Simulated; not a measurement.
Single-point calculation, with input and output: Mo$_{2}$N

Mo$_{2}$N (slab, 6 atoms in the cell), computed with DFT PBE+D3(BJ), scalar-relativistic, plane waves, PAW, PAW set soft_1, no spin polarisation.

Figures and captions count atoms from 1; the log counts them from 0 in places.

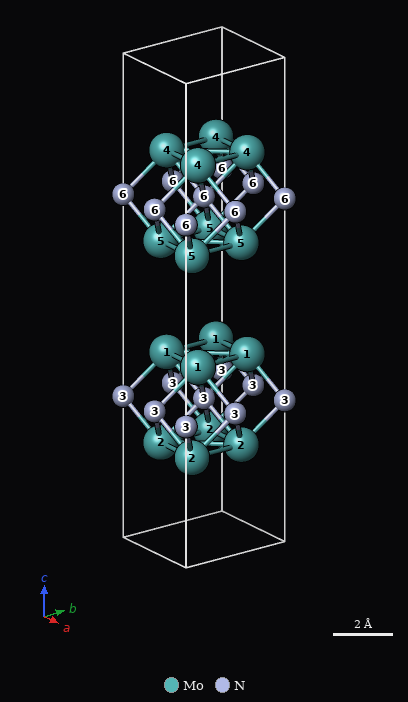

The structure as given in the input (ball-and-stick view of the 2 × 2 repeat of the cell, with the vacuum cut short, seen slightly off an axis; atoms are numbered from 1 in the order of the input).

**Input file**
```yaml
crystal:
  lattice:
    - [2.7716718096, 0.0, 0.0]
    - [-1.3858359048, 2.4003381981, 0.0]
    - [0.0, 0.0, 23.141747212]
  atoms:
    - { symbol: Mo, position: [0.3333333333, 0.6666666667, 0.3163492168] }
    - { symbol: Mo, position: [0.6666666667, 0.3333333333, 0.1944537704] }
    - { symbol: "N", position: [0.0, 0.0, 0.2554014936] }
    - { symbol: Mo, position: [0.3333333333, 1.6666666667, 0.6197348489] }
    - { symbol: Mo, position: [0.6666666667, 1.3333333333, 0.4978394026] }
    - { symbol: "N", position: [0.0, 1.0, 0.5587871257] }
basis:
  ecutwfc: 420
kpoints:
  mp_grid: { grid: [12, 12, 1] }
hamiltonian:
  xc: pbe
  pseudopotentials: { kind: paw, paw: { folder: soft_1 } }
  dispersion: d3bj
scf:
  occupations: { method: gaussian, width: 0.1 }
output:
  forces: true
  eigenvalues: true
  write_density: true
  write_potential: true
  elf: true
  volumetric_format: npy
efield:
  axis: 3
  dipole_correction: true
  ramp_width: 0.04
```

Hardware: 2 threads of Intel Xeon (Granite Rapids), 32 GiB of memory available, shared host.

Launched with:
```bash
dft run input.yaml --threads 2 --pin off --max-ram 6144MiB --backend cpu --events-out ev --progress --plain --runs-dir out
```

**What the program printed**
```
Engine: dft, x86_64-unknown-linux-gnu
Pseudopotentials: kind: paw
Pseudopotential: Mo, paw, valence charge 14, recommended cutoff 420 eV (normal), [file]
Pseudopotential: N, paw, valence charge 5, recommended cutoff 420 eV (normal), [file]
Functional definition: PBE
  parameter kappa = 0.804
  parameter beta = 0.06672455060314922
  exchange = pbe_x(kappa = kappa, mu = beta*pi^2/3)
  correlation = pbe_c(beta = beta)
Crystal: 6 atoms, lattice volume = 153.961 Å³
Basis set: ecut = 420 eV, 3017 PW (Γ), exchange–correlation on 40×40×320 points (8 copies of the dense FFT grid, shifted against one another)
Bands: 40, of which v1, the nominal top of the filled ones, is band 33 counted from 1 (32 counted from 0)
Symmetry: 6 space group operations
k-points: 19 of 144 (time reversal used)
Non-local potential: Mo, projectors of the file, l = 0: 3, l = 1: 2, l = 2: 2, l = 3: 1
Non-local potential: N, projectors of the file, l = 0: 2, l = 1: 2, l = 2: 1
PAW form: soft (Blöchl's): semilocal exchange-correlation on the pseudo side does not see the compensation charge
PAW one-centre angular grid: Mo, 590 points (default); XC on 64 Gauss nodes
PAW one-centre angular grid: N, 110 points (default); XC on 64 Gauss nodes
Initial density: superposition of atomic densities (neutral atoms: chi_scale 0, normalization atom)
Initial wavefunctions: pseudopotential atomic-orbital guess
Functional: x = pbe(κ = 0.804, μ = 0.2195149727645171), c = pbe(β = 0.06672455060314922)
SCF iter   1: F=—  HF=-20597.809610 eV  |F-HF|=—  |Δ(HF+E_count)|=         —  Δρ=1.22e-1  dr2=3.12e1  ethr=3.10e-3  p=-0.000 e·Å  D=-6.01e-7 V/Å  ΔV_dip=0.00 eV  dr2_dipole=1.27e-5  V_vac-E_F(+/−)=5.83/5.83 eV  ⟨swp⟩=7.9  Hψ=3720  notcnv=0
efield: sawtooth ramp at fractional position 0.8871 (placed from the atoms, in the widest stretch of the axis that holds none; the zero of the levels goes with the place), width 0.0400; the density the first Hamiltonian is built on has a dipole p = -0.000 e·Å; the dipole correction subtracts the counter field D = -6.01e-7 V/Å, which shifts the + side's vacuum level by +0.00 eV against the − side's; the planar-averaged density in the ramp window peaks in size at 2.2e-6 e/Å³
preconditioner: auto → LDOS  [metal: Δε(μ)=0.024 eV  Ē_g=7.839 eV  σ=0.100 eV  W_gap=0.13  n_scr=16 (ndim 8)  ℏωp=17.4 eV  f_vac=0.403  D(μ)=4.49/eV (n_scr^D=16)  β→1.0]
SCF iter   2: F=—  HF=-20591.889561 eV  |F-HF|=—  |Δ(HF+E_count)|=    5.92e0  Δρ=7.06e-2  dr2=1.28e1  ethr=3.10e-3  p=0.000 e·Å  D=2.35e-4 V/Å  ΔV_dip=-0.01 eV  dr2_dipole=3.62e-4  V_vac-E_F(+/−)=5.81/5.82 eV  ⟨swp⟩=3.9  Hψ=2098  notcnv=0  defer=42
SCF iter   3: F=—  HF=-20590.539208 eV  |F-HF|=—  |Δ(HF+E_count)|=    1.35e0  Δρ=1.33e-2  dr2=8.13e-1  ethr=3.10e-3  p=-0.000 e·Å  D=-3.03e-4 V/Å  ΔV_dip=0.01 eV  dr2_dipole=1.74e-5  V_vac-E_F(+/−)=5.48/5.47 eV  ⟨swp⟩=3.3  Hψ=1676  notcnv=0  defer=32
SCF iter   4: F=—  HF=-20590.487811 eV  |F-HF|=—  |Δ(HF+E_count)|=   5.14e-2  Δρ=6.02e-3  dr2=7.01e-2  ethr=1.23e-3  p=0.000 e·Å  D=3.26e-5 V/Å  ΔV_dip=-0.00 eV  dr2_dipole=2.24e-8  V_vac-E_F(+/−)=5.28/5.28 eV  ⟨swp⟩=2.8  Hψ=1571  notcnv=0  defer=34
SCF iter   5: F=—  HF=-20590.471465 eV  |F-HF|=—  |Δ(HF+E_count)|=   1.63e-2  Δρ=1.69e-3  dr2=8.74e-3  ethr=1.06e-4  p=-0.000 e·Å  D=-1.82e-4 V/Å  ΔV_dip=0.00 eV  dr2_dipole=4.75e-6  V_vac-E_F(+/−)=5.22/5.22 eV  ⟨swp⟩=2.6  Hψ=1294  notcnv=0  defer=34
SCF iter   6: F=—  HF=-20590.470591 eV  |F-HF|=—  |Δ(HF+E_count)|=   8.74e-4  Δρ=3.46e-4  dr2=4.60e-4  ethr=1.32e-5  p=-0.000 e·Å  D=-5.48e-5 V/Å  ΔV_dip=0.00 eV  dr2_dipole=3.75e-6  V_vac-E_F(+/−)=5.18/5.18 eV  ⟨swp⟩=2.6  Hψ=1324  notcnv=0  defer=34
SCF iter   7: F=—  HF=-20590.470647 eV  |F-HF|=—  |Δ(HF+E_count)|=   5.63e-5  Δρ=1.46e-4  dr2=9.46e-5  ethr=6.98e-7  p=-0.000 e·Å  D=-4.07e-5 V/Å  ΔV_dip=0.00 eV  dr2_dipole=6.72e-8  V_vac-E_F(+/−)=5.16/5.16 eV  ⟨swp⟩=2.4  Hψ=1151  notcnv=0  defer=34
SCF iter   8: F=—  HF=-20590.470649 eV  |F-HF|=—  |Δ(HF+E_count)|=   1.13e-6  Δρ=5.15e-5  dr2=1.01e-5  ethr=1.43e-7  p=-0.000 e·Å  D=-1.49e-5 V/Å  ΔV_dip=0.00 eV  dr2_dipole=2.63e-8  V_vac-E_F(+/−)=5.15/5.15 eV  ⟨swp⟩=2.4  Hψ=1072  notcnv=0  defer=34
SCF iter   9: F=—  HF=-20590.470649 eV  |F-HF|=—  |Δ(HF+E_count)|=   8.46e-7  Δρ=2.08e-5  dr2=1.95e-6  ethr=1.54e-8  p=-0.000 e·Å  D=-1.09e-5 V/Å  ΔV_dip=0.00 eV  dr2_dipole=7.22e-10  V_vac-E_F(+/−)=5.14/5.14 eV  ⟨swp⟩=2.9  Hψ=1272  notcnv=0  defer=34
SCF iter  10: F=—  HF=-20590.470649 eV  |F-HF|=—  |Δ(HF+E_count)|=   4.72e-9  Δρ=6.51e-6  dr2=1.94e-7  ethr=2.95e-9  p=-0.000 e·Å  D=-2.44e-6 V/Å  ΔV_dip=0.00 eV  dr2_dipole=6.79e-10  V_vac-E_F(+/−)=5.14/5.14 eV  ⟨swp⟩=2.1  Hψ=890  notcnv=0  defer=34
SCF iter  11: F=-20590.470649 eV  HF=-20590.470649 eV  |F-HF|=7.76e-9  |Δ(HF+E_count)|=  3.35e-10  Δρ=1.79e-6  dr2=1.25e-8  ethr=1.52e-10  p=-0.000 e·Å  D=-1.60e-6 V/Å  ΔV_dip=0.00 eV  dr2_dipole=3.16e-10  V_vac-E_F(+/−)=5.14/5.14 eV  ⟨swp⟩=19.8  Hψ=7122  notcnv=0
SCF 1 converged in 11 iterations: F = -20590.470649 eV  dr2 = 1.25e-8
  greatest PAW one-centre occupation: 0.999 electrons in one spin orbital (limit 2), on the Mo atom at site 3 (counted from 0), in its partial waves of l = 0
```

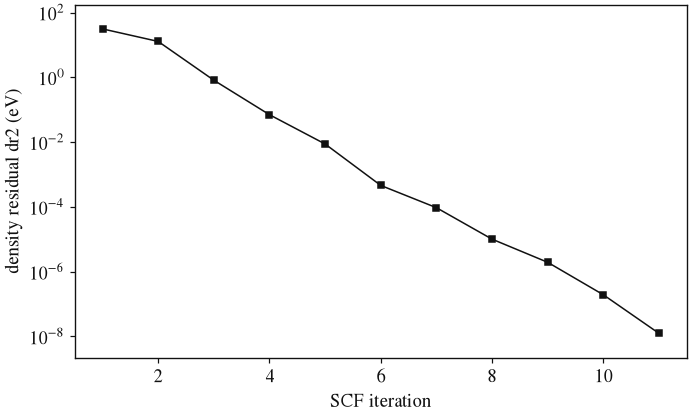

Convergence of the self-consistent field: density residual dr2 against the SCF iteration. The residual falls at every step.

```
WARN: The output density's exchange-correlation potential varies sharply where the density is thin. Do not read a vacuum level from v_tot or v_xc, or from such a field of the output density. On a cell that repeats whose density bears no net charge and no dipole along the vacuum's axis use v_es (v_loc + v_h of the components); under efield.dipole_correction with no amplitude use v_es + v_field, which holds any external_charges[].barrier, or the levels of the report's work_function block, which leave it out; under a non-zero efield.amplitude the vacuum is tilted and has no level; on a cell that repeats and bears such a dipole with no correction it is tilted too, and efield.dipole_correction with no amplitude gives each side of its ramp a level where efield: is served; in a cell that repeats whose density bears a net charge (total_charge, or a fill off its count) it is curved and has none; of a slab under crystal.periodic whose density bears no net charge use v_es, which has a level on each side, short of where the two are joined; of another it falls or rises all the way out and has none; of a slab beside external_charges read slab_vacuum_level instead, which it has where they leave it neutral. The grid or the basis barely resolves most such structure, and the values can differ between equally converged runs; as a rule a tighter scf.convergence.dr2_threshold does not remove it. Where the density itself ripples (under the LDA too) a higher basis.ecutwfc lessens it. The files hold the spikes' plane waves up to the density's cutoff. Files: v_tot_of_output_density and the like, and their columns of v_z.tsv (output.write_potential); v_xc_of_output_density and the like, and their columns of v_comp_z.tsv (output.write_potential_components). Measured: with its Gaussian average of σ = 0.25 Å subtracted twice, the exchange-correlation potential is over 0.1 eV at 1400 of the grid points where the equally averaged density (valence and model cores) is under 1e-3 e/Å³, and 0.748 eV at the most among them, at an averaged density of 4.2e-7 e/Å³. The input density's (outcome.potential() and, of a run that writes arrays, v_tot and v_xc) is over 0.1 eV, so measured, at 25 points of its own thin density, 0.168 eV at the most. See output.write_potential in the manual, Limitations
SCF converged after 11 iterations
Free energy (F): -20590.470649 eV
Harris-Foulkes:  -20590.470649 eV  (|F-HF|=7.76e-9)
Internal energy: -20590.445035 eV  (E = F + TS)
E sigma→0 (E₀):  -20590.457842 eV
Entropy (-TS):   -0.025615 eV (-4.269 meV/atom)
Fermi energy:    7.078626 eV
Dipole field:    D = -0.000029 V/Å  (p = -0.000025 e·Å, saw-weighted, corrected)
Work function:   Φ+ = 5.1410 eV   Φ− = 5.1404 eV
Levels:          The Fermi level and band energies are counted from a zero that moves with the ramp; work functions are not
--- Per-component energies (eV) ---
  E_band       = -1048.601916
  E_kinetic    = 1944.484998
  E_local      = -49569.783089  (includes V_loc(G=0)·N_el)
  E_nonlocal   = 666.308976
  E_hartree    = 23806.691234
  E_xc         = -819.534825
  E_vxc        = -1023.956573  (∫ρ·V_xc dr)
  E_paw        = -13103.502345  (= ΣΔE_a)
  E_vpaw       = -679.028396  (= ΣTr[D̂ρ^β])
  E_aug_tail   = 0.002006  (compensation charges beyond the density's cutoff)
  E_efield     = 0.000000  (sawtooth field / dipole correction)
  E_vefield    = 0.000000  (∫n·V_field dr)
  E_ewald      = 16487.196103
  E_disp       = -2.308093  (pairwise vdW)
  E_smearing   = -0.025615  (= −TS)
  E_closure    = -0.000000  (closes the sum)
  Σ components = -20590.470649   (vs F -20590.470649, Δ=0.00e0)
--- Forces (eV/Å), atoms counted from 1 ---
  atom   1  Mo     0.00000000    -0.00000000     0.71187159
  atom   2  Mo    -0.00000000     0.00000000     0.08080651
  atom   3  N      0.00000000    -0.00000000     0.00638283
  atom   4  Mo     0.00000000    -0.00000000    -0.08081118
  atom   5  Mo    -0.00000000     0.00000000    -0.71187781
  atom   6  N     -0.00000000     0.00000000    -0.00634799
  max |Σ_I F_I| component: 2.39e-5 eV/Å
--- Band table (eV; the first three rows and the last of 19) ---
  k-point 0: bands = ["-54.4365", "-54.4364", "-54.4094", "-54.4093", "-28.8793", "-28.8776", "-28.5528", "-28.5511", "-27.7865", "-27.7865", "-27.7864", "-27.7864", "-27.7758", "-27.7758", "-27.7758", "-27.7758", "-9.8588", "-9.8563", "-0.7182", "-0.6966", "2.5803", "2.5803", "2.5809", "2.5809", "2.9219", "2.9498", "4.8877", "5.9439", "5.9439", "5.9456", "5.9456", "6.1378", "6.1389", "6.4967", "6.5476", "7.5659", "7.5659", "7.5701", "7.5701", "8.1885"]
  k-point 1: bands = ["-54.4234", "-54.4233", "-54.3971", "-54.3970", "-28.8601", "-28.8584", "-28.5426", "-28.5410", "-27.8757", "-27.8756", "-27.8615", "-27.8615", "-27.8083", "-27.8083", "-27.7929", "-27.7929", "-9.7884", "-9.7862", "-0.5336", "-0.5148", "2.2045", "2.2225", "2.5853", "2.5859", "3.1412", "3.1697", "4.9681", "5.3844", "5.3889", "6.1542", "6.1607", "6.1794", "6.1811", "6.5890", "6.5981", "7.1728", "7.3763", "7.4570", "7.4639", "7.9566"]
  k-point 2: bands = ["-54.3874", "-54.3873", "-54.3633", "-54.3633", "-28.8078", "-28.8064", "-28.5156", "-28.5141", "-28.1140", "-28.1139", "-28.0912", "-28.0912", "-27.8655", "-27.8655", "-27.8416", "-27.8416", "-9.6013", "-9.5999", "-0.1128", "-0.1020", "1.3658", "1.3929", "2.5494", "2.5501", "3.5892", "3.6268", "4.7944", "4.8317", "5.0599", "5.7671", "5.9291", "6.4002", "6.7409", "6.8602", "6.8622", "7.0712", "7.3369", "7.5169", "7.5270", "8.2865"]
  k-point 18: bands = ["-54.2080", "-54.2080", "-54.2029", "-54.2029", "-28.7244", "-28.7243", "-28.6461", "-28.6461", "-28.6423", "-28.6423", "-28.6373", "-28.6372", "-28.4321", "-28.4321", "-28.4250", "-28.4250", "-8.7061", "-8.7059", "-0.1690", "-0.1690", "-0.1623", "-0.1623", "0.5345", "0.5356", "5.4263", "5.5357", "5.5681", "5.5681", "5.5987", "5.5988", "5.7584", "5.8838", "7.7495", "7.7495", "7.8781", "7.8781", "9.0289", "9.0289", "9.1837", "9.1837"]
```

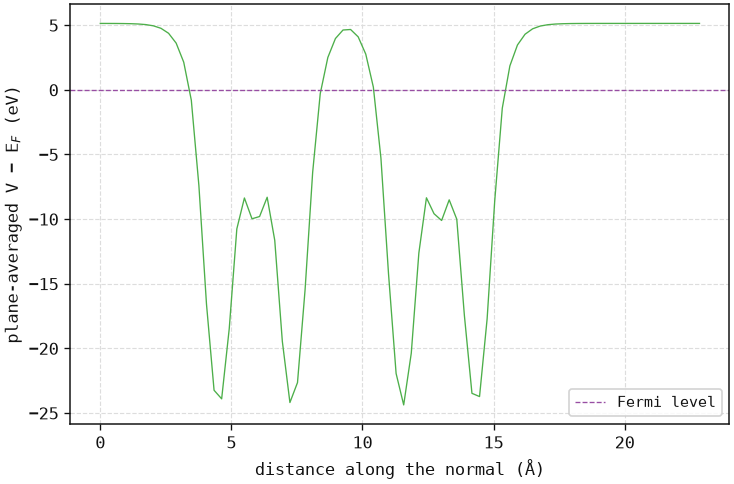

Plane average of the electrostatic potential energy of an electron across the cell, from the Fermi level. The vacuum level lies 5.14 eV above the Fermi level.

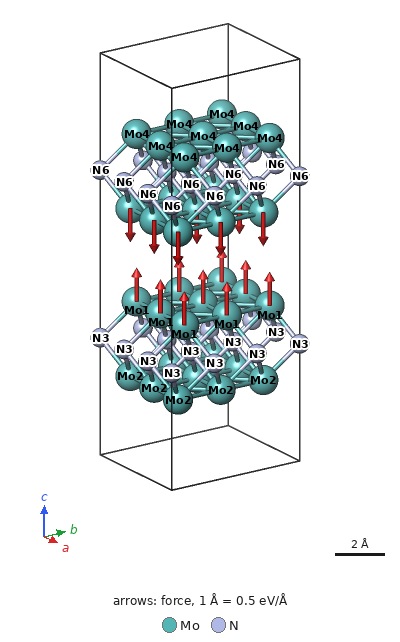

Forces on the atoms as red arrows (ball-and-stick view of the 3 × 3 repeat of the cell, with the vacuum cut short, seen slightly off an axis; atoms are numbered from 1 in the order of the input); the smallest are left out. The largest act on Mo1, Mo5 (0.71 eV/Å). The geometry is not a stationary point of this energy.

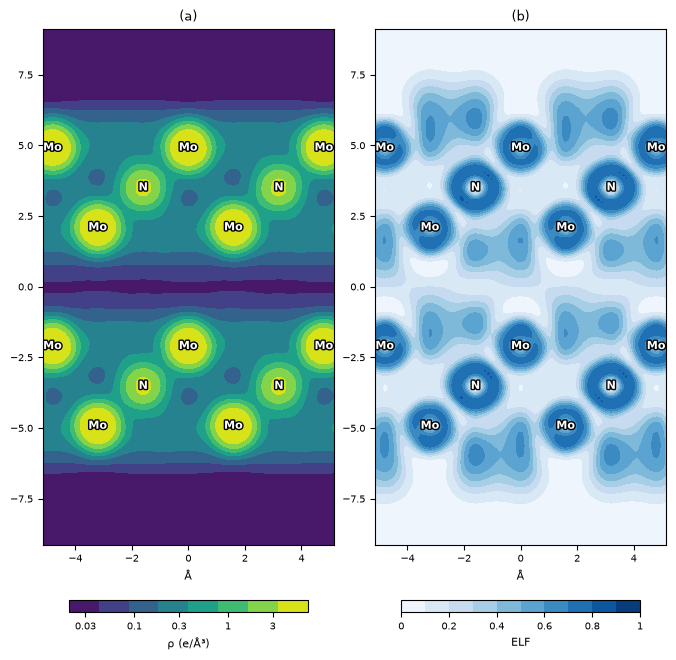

(a) valence charge density (pseudo); (b) ELF on the (110) plane of the calculation cell, a cut from vacuum to vacuum. Atoms in the plane: Mo and N. Mo–N (2.13 Å): ρ at the midpoint is about 0.68 e/Å³; the ELF peaks at about 0.80 in the valence shell of N, 0.6 Å from its nucleus, and drops to about 0.20 between the two atoms; a polar contact without a shared pair, in a metal. The density dies away to nearly zero in the vacuum. The strong features right at Mo lie inside the PAW spheres (semicore, d or f shells) and say nothing about bonding. In a PAW calculation such maps are meaningful between the atoms, not at the nuclei.

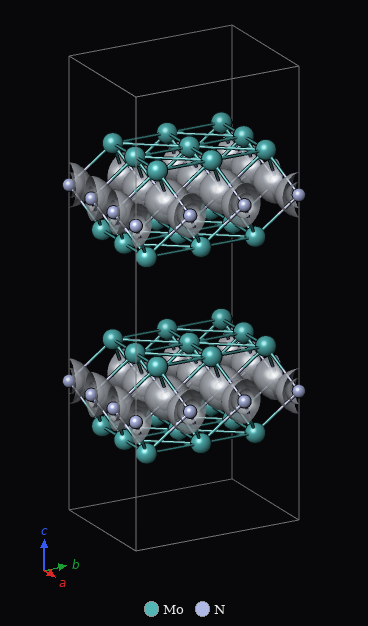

Isosurface of the electron localisation function at 0.7 (grey), seen slightly off an axis. Only the valence region is drawn (cores and ρ < 0.01 e/Å³ removed). Sticks mark near contacts. Counts are for one cell; the picture repeats the cell along the surface.  Values along the shortest contacts: Mo–N (2.13 Å): the ELF peaks at about 0.80 in the valence shell of N, 0.6 Å from its nucleus, and drops to about 0.20 between the two atoms; a polar contact without a shared pair, in a metal. Mo–Mo (2.77 Å): the ELF is about 0.30 at the midpoint; no shared electron pair.

**Results in brief**

| quantity | value |
| --- | --- |
| outcome | converged |
| electrons treated | 66 |
| free energy | −20590.4706 eV |
| work function, top face | 5.14 eV |
| work function, bottom face | 5.14 eV |
| Fermi energy | 7.079 eV |
| gap on the k-point mesh | none (metallic) |
| work function (upper face) | 5.14 eV |
| largest force (length of the vector) | 0.712 eV/Å |
| wall time | 4.6 s (CPU time 8.8 s) |
| peak memory | 0.44 GiB |

**Notes**

Warnings of the run: the exchange-correlation potential is rough where the density is thin.
